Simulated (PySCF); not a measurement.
# C4H6O (Furan, 2,5-dihydro-): MP2/cc-pVDZ (max memory mb 40)

Aim: the vertical singlet–triplet gap of C4H6O (Furan, 2,5-dihydro-) at MP2/cc-pVDZ (max memory mb 40), from 2 runs. The job is set up through a Python script.

The results are computed with PySCF 2.14.0.

## (1) The structure to begin with

C4H6O has 11 atoms, charge 0, and is taken as a singlet. As SMILES, `C1=CCOC1`. The shape is that of a PBE0-D4/def2-TZVP optimisation.

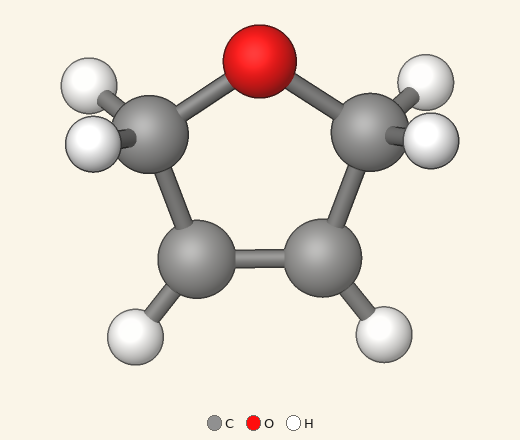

Viewed from a chosen angle; carbon grey, oxygen red, hydrogen white.

## (2) The energy at MP2/cc-pVDZ (max memory mb 40)

File run.py:

```python
from pyscf import gto, scf, mp

molecule = gto.Mole()
molecule.atom = '''
C     -0.692190     0.810220    -0.313300
C     -0.773390     0.087710     0.792420
C      0.350430    -0.893240     0.834580
O      1.088760    -0.662530    -0.352970
C      0.493210     0.377260    -1.109790
H     -1.364890     1.599520    -0.622030
H     -1.525560     0.169840     1.565930
H     -0.004480    -1.933580     0.858000
H      0.998480    -0.749030     1.710800
H      1.216560     1.191520    -1.259010
H      0.213070     0.002290    -2.104640
'''
molecule.charge = 0
molecule.max_memory = 40
molecule.verbose = 4
molecule.basis = 'cc-pvdz'
molecule.build()

mf = scf.RHF(molecule)
mf.max_cycle = 60
mf.conv_tol = 1e-08
mf.direct_scf_tol = 1e-10
mf.kernel()

pt = mp.MP2(mf, frozen=5).run()
e_final = pt.e_tot
print(f'total energy: {e_final:.8f} hartree')
```

Run with:

```
$ OMP_NUM_THREADS=1 python run.py
```

Output:

```text
PySCF version 2.14.0

[... 63 lines left out ...]
converged SCF energy = -229.804257515023
[... 1 line left out ...]
******** <class 'pyscf.mp.mp2.RMP2'> ********
nocc = 14, nmo = 95
frozen orbitals 5

E(RMP2) = -230.519432893248  E_corr = -0.71517537822541
E(SCS-RMP2) = -230.507746955589  E_corr = -0.703489440565756
E_corr(same-spin) = -0.17852424612085
E_corr(oppo-spin) = -0.536651132104561
total energy: -230.51943289 hartree
```

Run time: 14 s. Hardware: 1 thread of Intel Xeon Platinum 8488C (Sapphire Rapids), shared host; peak memory 0.22 GiB.

## (3) The triplet, same level

Changes to run.py since step 2:

```diff
@@ -16,12 +16,13 @@
 '''
+molecule.spin = 2
 molecule.charge = 0
+molecule.basis = 'cc-pvdz'
+molecule.verbose = 4
 molecule.max_memory = 40
-molecule.verbose = 4
-molecule.basis = 'cc-pvdz'
 molecule.build()
 
-mf = scf.RHF(molecule)
-mf.max_cycle = 60
+mf = scf.UHF(molecule)
 mf.conv_tol = 1e-08
 mf.direct_scf_tol = 1e-10
+mf.max_cycle = 60
 mf.kernel()
@@ -29,3 +30,3 @@
 pt = mp.MP2(mf, frozen=5).run()
-e_final = pt.e_tot
-print(f'total energy: {e_final:.8f} hartree')
+e_tot = pt.e_tot
+print('E(%s) = %.9f' % ('MP2', e_tot))
```

Run with:

```
$ OMP_NUM_THREADS=1 python run.py
```

Output:

```text
PySCF version 2.14.0

[... 46 lines left out ...]
WARN: HOMO 0.0691232617147315 >= LUMO -0.226192876325833
[... 46 lines left out ...]
converged SCF energy = -229.672647552527  <S^2> = 2.022577  2S+1 = 3.0150138
[... 1 line left out ...]
******** <class 'pyscf.mp.ump2.UMP2'> ********
nocc = (np.int64(15), np.int64(13)), nmo = (95, 95)
frozen orbitals 5
E(UMP2) = -230.342263924692  E_corr = -0.669616372164646
E(SCS-UMP2) = -230.33022146874  E_corr = -0.657573916212453
E_corr(same-spin) = -0.168421996598218
E_corr(oppo-spin) = -0.501194375566428
E(MP2) = -230.342263925
```

It took 21 s on 1 thread of Intel Xeon Platinum 8488C (Sapphire Rapids), shared host; peak memory 0.23 GiB.

## (4) Summary of results

At MP2/cc-pVDZ (max memory mb 40), 5 core orbitals frozen:

| quantity | value |
| --- | --- |
| singlet: total energy | -230.51943 Eh |
| singlet: dipole moment (Hartree–Fock density) | 1.82 D |
| singlet: HOMO energy (Hartree–Fock orbitals) | -9.51 eV |
| singlet: LUMO energy (Hartree–Fock orbitals) | 4.67 eV |
| singlet: HOMO–LUMO gap (Hartree–Fock orbitals) | 14.18 eV |
| singlet: correlation energy (5 core orbitals frozen) | -715.2 mEh |
| triplet: total energy | -230.34226 Eh |
| triplet: dipole moment (Hartree–Fock density) | 1.77 D |
| triplet: HOMO energy (Hartree–Fock orbitals) (highest over α and β) | -6.17 eV |
| triplet: LUMO energy (Hartree–Fock orbitals) (lowest over α and β) | 1.32 eV |
| triplet: correlation energy (5 core orbitals frozen) | -669.6 mEh |
| triplet: ⟨S²⟩ | 2.023 |
| vertical energy of the triplet above the singlet | 4.821 eV |

In words: At this shape the triplet lies 4.82 eV (111 kcal/mol) above the singlet. Mulliken charges (singlet) of the mean-field density run from -0.51 on O4 to +0.30 on C3; they depend strongly on the basis.
